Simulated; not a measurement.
H4NP (SMILES NP)

```xyz
6

N    -1.0810   -2.0024   -0.6228
P     0.2287   -1.3032   -1.4929
H    -1.9403   -2.0737   -1.1591
H    -0.9332   -2.8373   -0.0618
H     1.0505   -2.4350   -1.8498
H     1.0754   -0.9730   -0.3878
```

Geometry: B3LYP-D3(BJ)/def2-SVP.

Level of theory: isolated molecule in a Gaussian basis; Kohn-Sham density functional theory, functional PBE0.

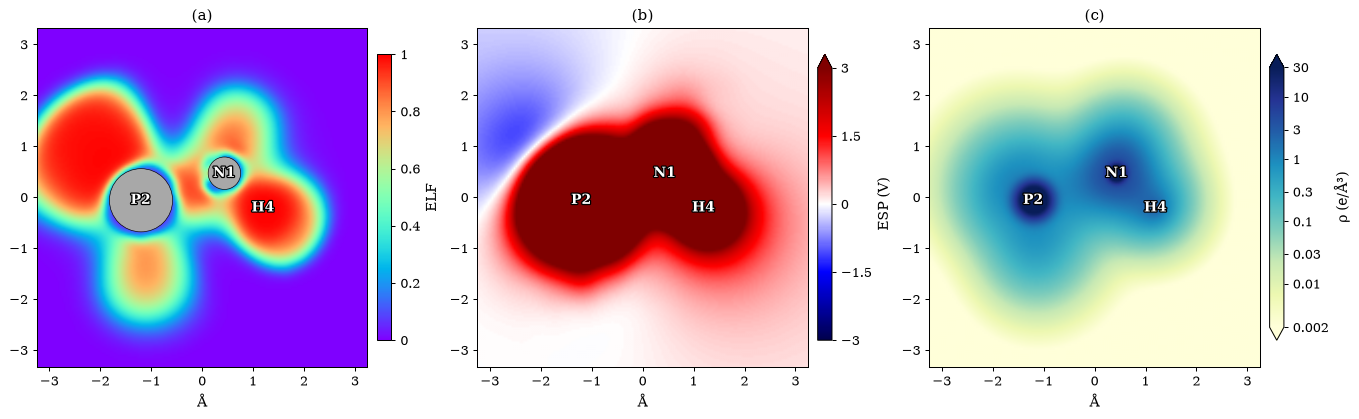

Figure 1. (a) electron localisation function; (b) electrostatic potential; (c) electron density on the plane of atoms P2, N1 and H4. Grey discs cover the atomic cores in the ELF map.

Question: Describe what can be read from this map.

Answer:
- Atoms in the plane: N, P and H.
- P–N (1.72 Å): ρ at the midpoint is about 1.3 e/Å³; the ELF peaks at about 0.90 between the atoms (a shared but strongly polarised pair).
- N–H (1.02 Å): ρ at the midpoint is about 2.8 e/Å³; the ELF climbs to about 1 towards the hydrogen, as it does in any bond to H (a covalent bond by its length).
- The ELF also peaks beside P2, away from the bonds: lone-pair regions.
- In this plane, outside the dense part of the molecule, the potential is most negative (−1.1 V) near P2.

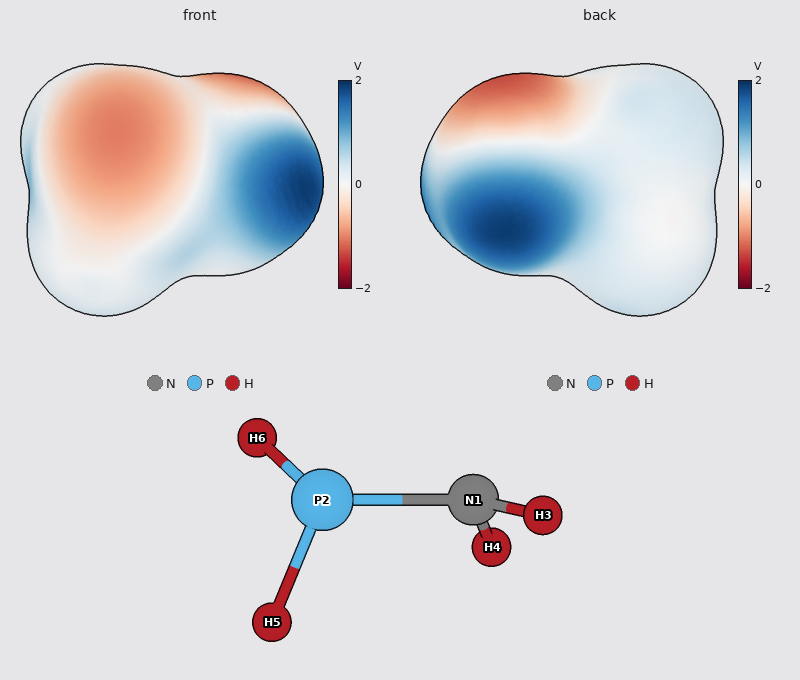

Figure 2. The molecular electrostatic potential painted on the density surface at 0.002 e/bohr³, seen from the front and from behind; red is negative and blue positive. The bare structure is drawn below in the same view.

Question: Describe the electrostatic potential map.

Answer: The most negative region (about −1.3 V) lies over N1, the most positive (about +1.9 V) over H3 and H4. N1 is a likely acceptor of a hydrogen bond.

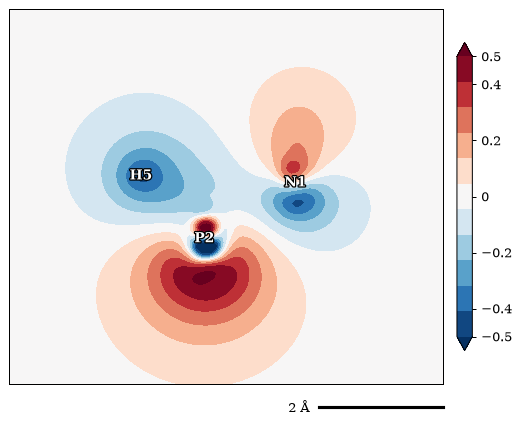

Figure 3. The HOMO on the plane of atoms N1, P2 and H5 (values in Å⁻³ᐟ²; the overall sign is arbitrary).

Question: What is the character of this orbital?

Answer: Its weight (Hirshfeld) is mainly on P2 (about 75 %), H5 (about 10 %) and N1 (about 10 %); largely a lone pair of P2. Its energy is −7.31 eV.

The run behind this (6 atoms in its input) took 3.6 s of wall time on one thread of Intel Xeon at 2.5 GHz (Skylake/Cascade Lake). Launch command: `dft run input.yaml --threads 1 --pin off --max-ram 2610MiB --events-out events.jsonl --progress --plain --runs-dir runs`. The host was shared, and the program was a development build.
